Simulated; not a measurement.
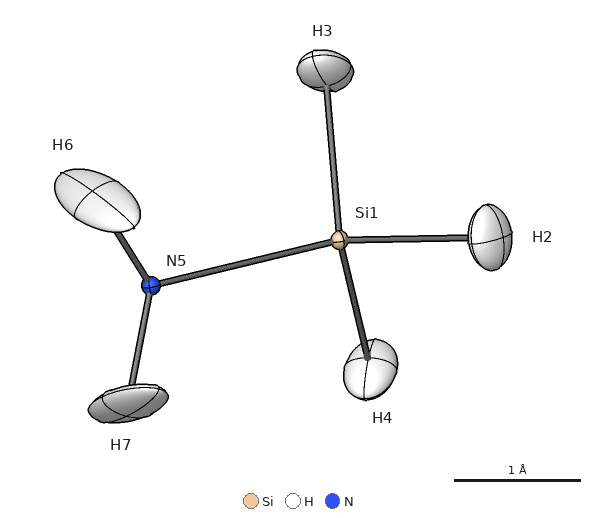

Displacement ellipsoids at the 50 % level, from the internal vibrations of the free molecule (harmonic, no overall translation or rotation; no half-axis is drawn under 0.075 Å). Vibrations computed with RKS PBE0-D4/def2-TZVP. Temperature: 400 K.

Which atom moves most?

Answer. H6, H7, with U_eq = 0.0563 Å².

Does H6 move more along its bond or across it?

Answer. Across it: the root-mean-square amplitude is 0.069 Å along the bond and up to 0.378 Å across, since bending and torsion are softer than stretching.

List U_eq and the three principal root-mean-square amplitudes for each kind of atom.

```json
{"atom": "Si1", "U_eq (Å²)": "0.00019", "rms amplitudes (Å)": "0.011, 0.012, 0.017"}
{"atom": "H2", "U_eq (Å²)": "0.0197", "rms amplitudes (Å)": "0.087, 0.149, 0.171"}
{"atom": "H3, H4", "U_eq (Å²)": "0.0236", "rms amplitudes (Å)": "0.086, 0.138, 0.211"}
{"atom": "N5", "U_eq (Å²)": "0.00082", "rms amplitudes (Å)": "0.021, 0.026, 0.036"}
{"atom": "H6, H7", "U_eq (Å²)": "0.0563", "rms amplitudes (Å)": "0.068, 0.147, 0.378"}
```

Timing: the PBE0-D4/def2-TZVP vibrational analysis behind this (7 atoms in its input) took 14 s of wall time on 4 threads of Arm Neoverse V2. The command was `dft run in.yaml --threads 4 --pin off --events-out ev --progress --plain --max-ram 9574MiB`. The host was shared, and the program was a development build.
